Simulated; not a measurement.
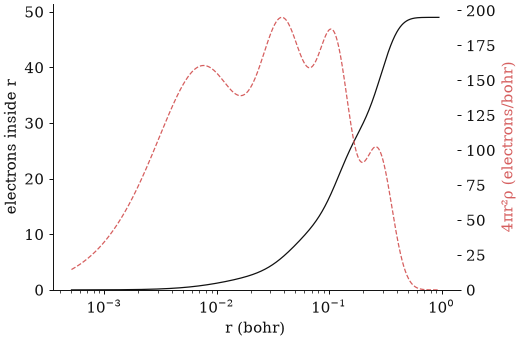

System: Es⁵⁰⁺ (Z = 99, 49 electrons), configuration [Kr] 4d10 4f3 (4f5/2: 3). Computed with the in-house radial solver: Dirac Kohn-Sham, BLYP, spin-unpolarised, spherical densities, finite nucleus.

```
Z 99
configuration [Kr] 4d10 4f3
relativity Dirac
functional b88,lyp
spin unpolarised
j_filling energy
nucleus finite rms 5.8505 fm
c 137.035999084
```

The plot shows the number of electrons inside radius r (solid) and the radial density 4πr²ρ (dashed).

Read the plot.

Answer. The count levels off at 49 electrons. Half of them lie within 0.147 bohr, 90 % within 0.355 bohr and 99 % within 0.504 bohr. The radial density has minima at 0.0163, 0.0670 and 0.197 bohr, where the count stands at 2.1, 10.9 and 29.7; these part the shells that the density resolves.

Time and hardware: the run behind this took 0.1 s of wall time on one thread (processor not recorded).
